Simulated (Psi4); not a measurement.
**Property calculation of C$_{2}$H$_{4}$ClSi (part 1 of 2)**

- system: C$_{2}$H$_{4}$ClSi, multiplicity 2
- method: M06-L/def2-TZVP, UKS (Psi4 1.11)

The geometry comes from this level: PBE0-D4/def2-TZVP.

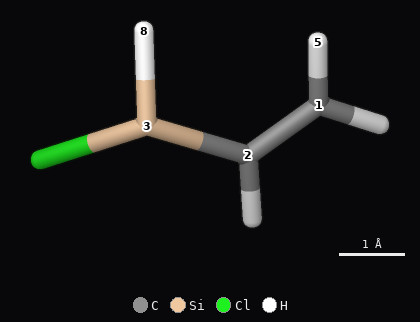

Fig. 1: The structure (stick view, seen at a tilt; atoms are numbered from 1 in the order of the input). Bond lengths as drawn: Cl–Si 2.06 Å, C–C 1.33 Å, C–H 1.09 Å, C–Si 1.84 Å and H–Si 1.49 Å.

The input (input.dat):
```
memory 1.6 GB

molecule geom {
  0 2
  C      1.22265280     1.94074873    -1.24665232
  C      1.18769287    -0.12604473     0.19917713
  Si    -1.70755653    -1.21433801     1.78975961
  Cl    -1.94944147    -5.09829211     1.77879920
  H     -0.48547064     3.00126303    -1.66409283
  H      2.95534269     2.65487623    -2.08342305
  H      2.95042940    -1.11682814     0.56994140
  H     -3.99922740    -0.14947734     0.55085517
  units bohr
  symmetry c1
}

set {
  basis def2-TZVP
  reference uks
  puream true
  scf_type df
  dft_radial_points 99
  dft_spherical_points 590
  d_convergence 1e-08
  e_convergence 1e-08
  maxiter 100
}

energy_value, wavefunction = energy('m06-l', return_wfn=True)
oeprop(wavefunction, 'DIPOLE', 'QUADRUPOLE', 'MULLIKEN_CHARGES', 'LOWDIN_CHARGES')
print_variables()
```

Run on 1 thread of Intel Xeon (Granite Rapids), 12 GiB of memory available, shared host.

Launched with:
```bash
psi4 input.dat output.dat -n 1
```

Output:
```
Psi4 1.11 release

   => Loading Basis Set <=

    Name: DEF2-TZVP
    Role: ORBITAL
    Keyword: BASIS

         ---------------------------------------------------------
                                   SCF
                              UKS Reference
                        1 Threads,   1525 MiB Core
         ---------------------------------------------------------

  ==> Geometry <==

    Molecular point group: c1
    Full point group: C1

    Geometry (in Bohr), charge = 0, multiplicity = 2:

       Center              X                  Y                   Z               Mass
    ------------   -----------------  -----------------  -----------------  -----------------
         C            2.163390552251     3.985815905006    -2.313487672863    12.000000000000
         C            2.128430622251     1.919022445006    -0.867658222863    12.000000000000
         SI          -0.766818777749     0.830729165006     0.722924257137    27.976926534650
         CL          -1.008703717749    -3.053224934994     0.711963847137    34.968852682000
         H            0.455267112251     5.046330205006    -2.730928182863     1.007825032230
         H            3.896080442251     4.699943405006    -3.150258402863     1.007825032230
         H            3.891167152251     0.928239035006    -0.496893952863     1.007825032230
         H           -3.058489647749     1.895589835006    -0.515980182863     1.007825032230

  Running in c1 symmetry.

  Rotational constants: A =      0.53975  B =      0.06948  C =      0.06405 [cm^-1]
  Rotational constants: A =  16181.18450  B =   2082.99428  C =   1920.09626 [MHz]
  Nuclear repulsion =  182.848461684770228

  Charge       = 0
  Multiplicity = 2
  Electrons    = 47
  Nalpha       = 24
  Nbeta        = 23

  ==> Algorithm <==

  SCF Algorithm Type is DF.
  DIIS enabled.
  MOM disabled.
  Fractional occupation disabled.
  Guess Type is SAD.
  Energy threshold   = 1.00e-08
  Density threshold  = 1.00e-08
  Integral threshold = 1.00e-12

  ==> Primary Basis <==

  Basis Set: DEF2-TZVP
    Blend: DEF2-TZVP
    Number of shells: 64
    Number of basis functions: 160
    Number of Cartesian functions: 180
    Spherical Harmonics?: true
    Max angular momentum: 3

  ==> DFT Potential <==

   => LibXC <=

    Version 7.1.2

   => Composite Functional: M06-L <=

    M06-L Meta-GGA XC Functional

    Deriv               =              1
    GGA                 =           TRUE
    Meta                =           TRUE

    Exchange Hybrid     =          FALSE
    MP2 Hybrid          =          FALSE

   => Exchange Functionals <=

    1.0000   XC_MGGA_X_M06_L

   => Correlation Functionals <=

    1.0000   XC_MGGA_C_M06_L

   => LibXC Density Thresholds  <==

    XC_MGGA_C_M06_L:  1.00E-12
    XC_MGGA_X_M06_L:  1.00E-15

   => Molecular Quadrature <=

    Radial Scheme          =       TREUTLER
    Pruning Scheme         =           NONE
    Nuclear Scheme         =       TREUTLER

    Blocking Scheme        =         OCTREE
    BS radius alpha        =              1
    Pruning alpha          =              1
    Radial Points          =             99
    Spherical Points       =            590
    Total Points           =         443258
    Total Blocks           =           3189
    Max Points             =            256
    Max Functions          =            151
    Weights Tolerance      =       1.00E-15

   => Loading Basis Set <=

    Name: (DEF2-TZVP AUX)
    Role: JKFIT
    Keyword: DF_BASIS_SCF

  ==> Integral Setup <==

  DFHelper Memory: AOs need 0.094 GiB; user supplied 0.094 GiB.
  SCF_SUBTYPE=INCORE selected. In-core MEM_DF algorithm will be used.
  Using in-core AOs.

  ==> MemDFJK: Density-Fitted J/K Matrices <==

    J tasked:                   Yes
    K tasked:                    No
    wK tasked:                   No
    Memory [MiB]:                96
    Algorithm:                 Core
    Schwarz Cutoff:           1E-12
    Mask sparsity (%):       4.5625
    Fitting Condition:        1E-10

   => Auxiliary Basis Set <=

  Basis Set: (DEF2-TZVP AUX)
    Blend: DEF2-UNIVERSAL-JKFIT
    Number of shells: 150
    Number of basis functions: 478
    Number of Cartesian functions: 568
    Spherical Harmonics?: true
    Max angular momentum: 4

  Cached 25.0% of DFT collocation blocks in 0.966 [GiB].

  Minimum eigenvalue in the overlap matrix is 1.9212840485E-04.
  Reciprocal condition number of the overlap matrix is 2.6482414357E-05.
    Using symmetric orthogonalization.

  ==> Pre-Iterations <==

  SCF Guess: Superposition of Atomic Densities via on-the-fly atomic UHF (no occupation information).

   -------------------------
    Irrep   Nso     Nmo
   -------------------------
     A        160     160
   -------------------------
    Total     160     160
   -------------------------

  ==> Iterations <==

                           Total Energy        Delta E     RMS |[F,P]|

   @DF-UKS iter SAD:  -827.77865527398785   -8.27779e+02   0.00000e+00
   @DF-UKS iter   1:  -827.66539236114829    1.13263e-01   6.56795e-03 ADIIS/DIIS
   @DF-UKS iter   2:  -823.15778978121125    4.50760e+00   1.49136e-02 ADIIS/DIIS
   @DF-UKS iter   3:  -828.25891754493455   -5.10113e+00   2.03809e-03 ADIIS/DIIS
   @DF-UKS iter   4:  -828.27979971729178   -2.08822e-02   1.47064e-03 ADIIS/DIIS
   @DF-UKS iter   5:  -828.31310382145523   -3.33041e-02   6.17429e-04 ADIIS/DIIS
   @DF-UKS iter   6:  -828.31795170228577   -4.84788e-03   2.23773e-04 ADIIS/DIIS
   @DF-UKS iter   7:  -828.31870757901629   -7.55877e-04   9.08568e-05 DIIS
   @DF-UKS iter   8:  -828.31882362159911   -1.16043e-04   3.63424e-05 DIIS
   @DF-UKS iter   9:  -828.31884300107390   -1.93795e-05   1.07796e-05 DIIS
   @DF-UKS iter  10:  -828.31884509173494   -2.09066e-06   3.33226e-06 DIIS
   @DF-UKS iter  11:  -828.31884526031092   -1.68576e-07   1.09591e-06 DIIS
   @DF-UKS iter  12:  -828.31884527921125   -1.89003e-08   2.98998e-07 DIIS
   @DF-UKS iter  13:  -828.31884528066576   -1.45451e-09   9.47395e-08 DIIS
   @DF-UKS iter  14:  -828.31884528087608   -2.10321e-10   4.36298e-08 DIIS
   @DF-UKS iter  15:  -828.31884528093894   -6.28688e-11   2.00571e-08 DIIS
   @DF-UKS iter  16:  -828.31884528095668   -1.77351e-11   1.89819e-08 DIIS
   @DF-UKS iter  17:  -828.31884528096498   -8.29914e-12   9.19580e-09 DIIS
  Energy and wave function converged.

  ==> Post-Iterations <==

   Electrons on quadrature grid:
      Nalpha   =   23.9999996188 ; deviation = -3.812e-07
      Nbeta    =   22.9999997510 ; deviation = -2.490e-07
      Ntotal   =   46.9999993698 ; deviation = -6.302e-07

   @Spin Contamination Metric:   5.751704025E-03
   @S^2 Expected:                7.500000000E-01
   @S^2 Observed:                7.557517040E-01
   @S   Expected:                5.000000000E-01
   @S   Observed:                5.000000000E-01

    Orbital Energies [Eh]
    ---------------------

    Alpha Occupied:

       1A   -101.170898     2A    -65.853631     3A    -10.070627
       4A    -10.059439     5A     -9.401610     6A     -7.107529
       7A     -7.102371     8A     -7.101583     9A     -5.267923
      10A     -3.580009    11A     -3.578123    12A     -3.574838
      13A     -0.794978    14A     -0.744537    15A     -0.565579
      16A     -0.488678    17A     -0.432053    18A     -0.389487
      19A     -0.359720    20A     -0.325117    21A     -0.322728
      22A     -0.292526    23A     -0.276784    24A     -0.185007

    Alpha Virtual:

      25A     -0.055207    26A      0.007387    27A      0.037954
      28A      0.053657    29A      0.071342    30A      0.085471
      31A      0.139307    32A      0.143747    33A      0.164052
      34A      0.184914    35A      0.192961    36A      0.198303
      37A      0.223450    38A      0.230651    39A      0.238602
      40A      0.250406    41A      0.268216    42A      0.285055
      43A      0.312826    44A      0.335275    45A      0.348964
      46A      0.360405    47A      0.389853    48A      0.397405
      49A      0.412928    50A      0.419696    51A      0.424675
      52A      0.431350    53A      0.455021    54A      0.501547
      55A      0.526591    56A      0.540138    57A      0.556187
      58A      0.574519    59A      0.599399    60A      0.628574
      61A      0.647571    62A      0.660764    63A      0.750252
      64A      0.824970    65A      0.878243    66A      0.881894
      67A      0.902169    68A      0.938514    69A      0.995927
      70A      1.000360    71A      1.023109    72A      1.029078
      73A      1.060644    74A      1.093464    75A      1.105351
      76A      1.121933    77A      1.180524    78A      1.205526
      79A      1.252012    80A      1.274449    81A      1.284218
      82A      1.323926    83A      1.343069    84A      1.370149
      85A      1.430902    86A      1.450737    87A      1.521336
      88A      1.527445    89A      1.570987    90A      1.614217
      91A      1.671934    92A      1.693579    93A      1.760791
      94A      1.779466    95A      1.792863    96A      1.813671
      97A      1.827999    98A      1.841464    99A      1.865352
     100A      1.917430   101A      1.952846   102A      1.980655
     103A      2.022132   104A      2.062960   105A      2.117785
     106A      2.125059   107A      2.150242   108A      2.180174
     109A      2.226856   110A      2.245216   111A      2.289142
     112A      2.329948   113A      2.337540   114A      2.350555
     115A      2.369526   116A      2.421830   117A      2.469971
     118A      2.499587   119A      2.551590   120A      2.591080
     121A      2.617443   122A      2.689470   123A      2.728085
     124A      2.781743   125A      2.847400   126A      2.869945
     127A      2.895521   128A      2.935577   129A      2.987446
     130A      3.007909   131A      3.108388   132A      3.165937
     133A      3.199004   134A      3.206997   135A      3.226806
     136A      3.305057   137A      3.418361   138A      3.425470
     139A      3.487036   140A      3.522044   141A      3.653104
     142A      3.770764   143A      3.793395   144A      4.044331
     145A      4.155159   146A      4.393461   147A      4.443218
     148A      4.568200   149A      4.675609   150A      4.749802
     151A      6.115238   152A      6.292861   153A      6.573991
     154A     10.738811   155A     10.833905   156A     10.850354
     157A     11.410866   158A     22.053059   159A     22.624337
     160A     24.969233

    Beta Occupied:

       1A   -101.170152     2A    -65.849822     3A    -10.068815
       4A    -10.059355     5A     -9.401141     6A     -7.106690
       7A     -7.101078     8A     -7.100941     9A     -5.265421
      10A     -3.576500    11A     -3.572504    12A     -3.571410
      13A     -0.790675    14A     -0.740506    15A     -0.559532
      16A     -0.476642    17A     -0.427052    18A     -0.386232
      19A     -0.352437    20A     -0.320652    21A     -0.313370
      22A     -0.288229    23A     -0.270730
```

The Psi4 run behind this (8 atoms in its input) took 83 s on one thread of Intel Xeon 6975P-C (Granite Rapids). The machine was shared, so the time is rough.
